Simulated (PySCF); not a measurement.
## Spin–spin coupling calculation of C4H8O4Si

The run: spin–spin coupling calculation of C4H8O4Si. Method and program: B97-2/ANO-RCC-VDZP indirect spin-spin coupling, non-relativistic, gas phase (PySCF 2.14.0).

The run did not end well. The geometry comes from this level: GFN2-xTB.

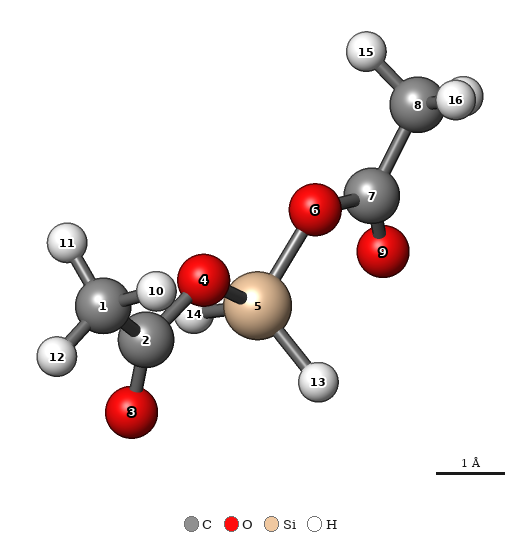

**Figure 1.** The input geometry (ball-and-stick view, seen at a tilt; atoms are numbered from 1 in the order of the input).

**Input**
```
{"job": {"kind": "j", "xc": "B97-2", "basis": "ANO-RCC-VDZP", "scf": {"max_cycle": 2, "guess": "1e"}}, "charge": 0, "multiplicity": 1}
C      3.494365     0.052545     0.815451
C      2.475350     0.103783    -0.285037
O      2.721995     0.202024    -1.455719
O      1.227105     0.029327     0.166640
Si    -0.033077     0.073212    -0.898518
O     -1.225559    -0.040112     0.236246
C     -2.502033    -0.051998    -0.136152
C     -3.441951    -0.167590     1.028311
O     -2.828911     0.023712    -1.288553
H      3.321882     0.879786     1.500165
H      3.375049    -0.874509     1.371588
H      4.494927     0.114320     0.399004
H     -0.086690     1.356241    -1.575437
H     -0.024525    -1.102862    -1.749575
H     -3.225817    -1.084185     1.572678
H     -3.279333     0.670308     1.702408
H     -4.469776    -0.171971     0.679053
```

The first line tells a small driver script what to run in PySCF; the rest is the geometry in Å.

Machine: 1 CPU thread, shared host.

Run as:
```bash
OMP_NUM_THREADS=1 python <driver script> task.json out
```

**The program's output**
```
final grid: 144568 points
cycle   1  E = -450.4680075158  dE =  2.086e+02  |g| = 1.700e+01  |ddm| = 7.610e+01
cycle   2  E = -571.6970037470  dE = -1.212e+02  |g| = 1.222e+01  |ddm| = 7.846e+01
SCF not converged, last energy = -571.6970037470
```

**Outcome**

- outcome: not converged
- total energy: −571.697004 hartree
- HOMO: −147.26 eV
- LUMO: −143.92 eV
- dipole moment: 176.78 D
- wall time: 14 s
- peak memory: 0.83 GiB

**What went wrong**

Some settings of this run were drawn to be unusual or wrong. The run did not converge. At least one of its steps failed, so the values that rest on that step are not results.

Hardware used: one thread of Arm Neoverse N1. The machine was shared with other jobs.
